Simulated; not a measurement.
# Cl2Mg (SMILES [Cl][Mg][Cl]): levels of theory compared

We compute a comparison of 4 runs (PBE/STO-3G, UPBE/STO-3G, UPBE0/STO-3G, UCCSD(T)/STO-3G) of Cl2Mg. 

The results are computed with an electronic-structure code.

### Step 1. The system as given

Cl2Mg has 3 atoms, charge 0, and is taken as a singlet. As SMILES, `[Cl][Mg][Cl]`. The start is not the relaxed shape. At this shape the atoms don't form one bonded unit as the SMILES string has it.

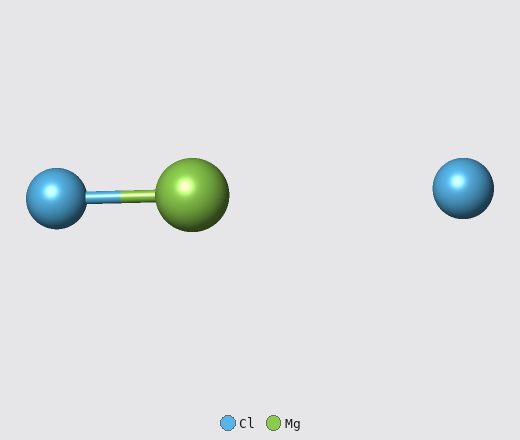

Viewed from a chosen angle; chlorine blue, magnesium green.

### Step 2. The energy at PBE/STO-3G (run 1)

The input, input.yaml:

```yaml
crystal:
  periodic: [false, false, false]
  atoms:
    - symbol: Cl
      position_ang: [0.933507, 4.106833, 0.943108]
    - symbol: Mg
      position_ang: [-0.005100, -0.021200, -0.004700]
    - symbol: Cl
      position_ang: [-0.470100, -2.086400, -0.477600]
basis:
  gaussian: {orbitals: STO-3G}
hamiltonian: {xc: {name: PBE}}
total_charge: 0
accuracy: high
```

The run is started by

```console
$ dft run input.yaml --threads 1 --pin off --max-ram 2610MiB --events-out events.jsonl --progress --plain --runs-dir runs
```

Output:

```text
Warning: RAYON_NUM_THREADS=1 ignored (pool sized by the plan → 1); use --threads N
Functional definition: PBE
  name "PBE"
  parameter kappa = 0.804
  parameter beta = 0.06672455060314922
  exchange = pbe_x(kappa = kappa, mu = beta*pi^2/3)
  correlation = pbe_c(beta = beta)
432 factors; integrals over basis functions are off by at most 2.2e-7 eV
mean field evaluation 1: about -30128.6593 eV, gradient 2.7e1 eV
mean field evaluation 2: about -29836.5874 eV, gradient 5.9e1 eV
mean field evaluation 4: about -29843.6070 eV, gradient 4.6e1 eV
mean field evaluation 8: about -30113.5085 eV, gradient 1.5e1 eV
mean field evaluation 16: about -30133.7412 eV, gradient 6.3e-5 eV
mean field evaluation 32: about -30128.6856 eV, gradient 2.6e1 eV
mean field -30133.74117709 eV, -1107.3945628745 hartree, gradient 2.5e-8 eV, S^2 0.000000; 2 other end points of the search recorded, 0 dependent functions left out
reference -30133.74117910 eV, -1107.3945629486 hartree; 23, 23 occupied and 4, 4 virtual orbitals, 432 factors
Total energy: -30133.74117910 eV, -1107.3945629486 hartree
```

Wall time 2 s (1 thread of Arm Neoverse V1, shared host); peak memory 0.1 GiB.

### Step 3. A single-point energy at UPBE/STO-3G (run 2)

The input, run.yaml:

```yaml
crystal:
  periodic: [false, false, false]
  atoms:
    - {symbol: Cl, position_ang: [0.933507, 4.106833, 0.943108]}
    - {symbol: Mg, position_ang: [-0.005100, -0.021200, -0.004700]}
    - {symbol: Cl, position_ang: [-0.470100, -2.086400, -0.477600]}
basis:
  gaussian:
    orbitals: STO-3G
magnetization:
  spin_polarized: true
  initial_magnetization: 0
accuracy: high
hamiltonian:
  xc: pbe
```

The run is started by

```console
$ dft run run.yaml --threads 1 --pin off --max-ram 2610MiB --events-out events.jsonl --progress --plain --runs-dir runs
```

Output (excerpt; [...] marks lines left out):

```text
Warning: RAYON_NUM_THREADS=1 ignored (pool sized by the plan → 1); use --threads N
[... 2 set-up lines as earlier in the session ...]
[...]
432 factors; integrals over basis functions are off by at most 2.2e-7 eV
[...]
mean field -30133.92899803 eV, -1107.4014651671 hartree, gradient 3.1e-8 eV, S^2 0.494221; 10 other end points of the search recorded, 0 dependent functions left out
reference -30133.92900010 eV, -1107.4014652428 hartree; 23, 23 occupied and 4, 4 virtual orbitals, 432 factors
Total energy: -30133.92900010 eV, -1107.4014652428 hartree
```

Wall time 26 s (1 thread of Arm Neoverse V1, shared host); peak memory 0.14 GiB.

Run 3 isn't shown in full; the table further down has it.

### Step 4. A single-point energy at UCCSD(T)/STO-3G (run 4)

The input, molecule.yaml:

```yaml
crystal:
  periodic: [false, false, false]
  atoms:
    - {symbol: Cl, position_ang: [0.933507, 4.106833, 0.943108]}
    - {symbol: Mg, position_ang: [-0.005100, -0.021200, -0.004700]}
    - {symbol: Cl, position_ang: [-0.470100, -2.086400, -0.477600]}
basis:
  gaussian: {orbitals: STO-3G}
accuracy: high
magnetization: {spin_polarized: true}
scf: {omitted_lower_state_checks: [cluster_reference, increment]}
correlation: {method: ccsd_t, frozen_orbitals: {Cl: 5, Mg: 1}}
```

The run is started by

```console
$ dft run molecule.yaml --threads 1 --pin off --max-ram 2610MiB --events-out events.jsonl --progress --plain --runs-dir runs
```

Output:

```text
Warning: RAYON_NUM_THREADS=1 ignored (pool sized by the plan → 1); use --threads N
[... 22 lines left out ...]
11 core orbitals not correlated: weight in the atoms' cores, before any rotation towards them, 1.000 or more for the frozen orbitals, at most 0.000 for the correlated occupied ones
[... 62 lines left out ...]
Total energy: -30104.25405742 eV, -1106.3109312137 hartree
Checks for a lower state left out: cluster_reference, increment
```

Wall time 6.3 s (1 thread of Arm Neoverse V1, shared host); peak memory 0.1 GiB.

### Step 5. The series

```
run            level  frozen core orbitals   energy (Eh)  wall time
  1       PBE/STO-3G                     –  -1107.394563        2 s
  2      UPBE/STO-3G                     –  -1107.401465       26 s
  3     UPBE0/STO-3G                     –  -1107.569370       11 s
  4  UCCSD(T)/STO-3G                    11  -1106.310931      6.3 s
```

### Step 6. Results

| quantity | value |
| --- | --- |
| run 4: total energy | -1106.31093 Eh |
| run 4: correlation energy (11 core orbitals frozen) | -25.9 mEh |
| run 4: (T) correction | -0.99 mEh |
| run 4: ⟨S²⟩ | 1.001 |
| run 4: T1 diagnostic | 0.006 |

Totals of different functionals can't be ranked against each other. Spin contamination: run 2 ⟨S²⟩ = 0.49, run 3 ⟨S²⟩ = 0.53, run 4 ⟨S²⟩ = 1.00. All runs together took 45 s, the longest 26 s.
